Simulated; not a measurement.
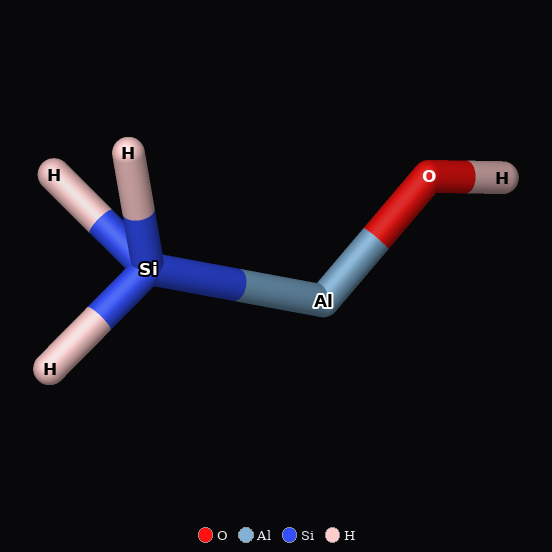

The picture shows the input geometry.

Input file:

```yaml
crystal:
  periodic: [false, false, false]
  atoms:
    - {symbol: O, position_ang: [-1.631379, -0.892533, -0.691911]}
    - {symbol: Al, position_ang: [-0.364468, 0.236826, -0.708326]}
    - {symbol: Si, position_ang: [1.159471, 0.098580, 1.107211]}
    - {symbol: H, position_ang: [-2.300631, -0.940380, -1.372617]}
    - {symbol: H, position_ang: [1.998047, -1.044144, 1.193078]}
    - {symbol: H, position_ang: [2.296774, 1.037218, 1.286796]}
    - {symbol: H, position_ang: [1.055946, -0.834222, 2.257230]}
basis:
  gaussian: {orbitals: def2-SVP}
magnetization: {spin_polarized: true, initial_magnetization: 1}
hamiltonian: {xc: pbe, dispersion: d4}
relax: {f_tol: 0.03, max_steps: 250}
```

Command:

```sh
dft run in.yaml --threads 2 --pin off --events-out ev --progress --plain --max-ram 4352MiB
```

Result (its end):

```
764 factors; their error is unknown
mean field -16570.39488229 eV, -608.9507801071 hartree, gradient 1.0e-5 eV, S^2 0.752320; 1 other end points of the search recorded, 0 dependent functions left out
the calculation of the forces begins
reference -16570.39492184 eV, -608.9507815605 hartree; 20, 19 occupied and 50, 51 virtual orbitals, 764 factors
Total energy: -16570.51780196 eV, -608.9552973218 hartree
Atom 0 at    -1.627552    -0.894949    -0.671126 Å, force     0.005244     0.003336    -0.003557 eV/Å
Atom 1 at    -0.309740     0.227561    -0.692723 Å, force    -0.012811    -0.000450    -0.012712 eV/Å
Atom 2 at     1.339264    -0.133226     1.156552 Å, force     0.011338    -0.013114     0.012826 eV/Å
Atom 3 at    -2.339161    -0.914415    -1.332047 Å, force    -0.000639     0.000197     0.005191 eV/Å
Atom 4 at     2.309147    -1.223039     0.762598 Å, force    -0.002486     0.003895     0.000113 eV/Å
Atom 5 at     2.142212     1.123132     1.380868 Å, force     0.000472     0.003917     0.001107 eV/Å
Atom 6 at     0.699590    -0.523719     2.467340 Å, force    -0.001118     0.002218    -0.002967 eV/Å
Dipole moment:    -0.216507     0.078638    -0.280092 e Å
```

The run behind this (7 atoms in its input) took 24 s of wall time on 2 threads of Intel Xeon Platinum 8259CL. The host was shared, so the time is rough. The program was a development build.
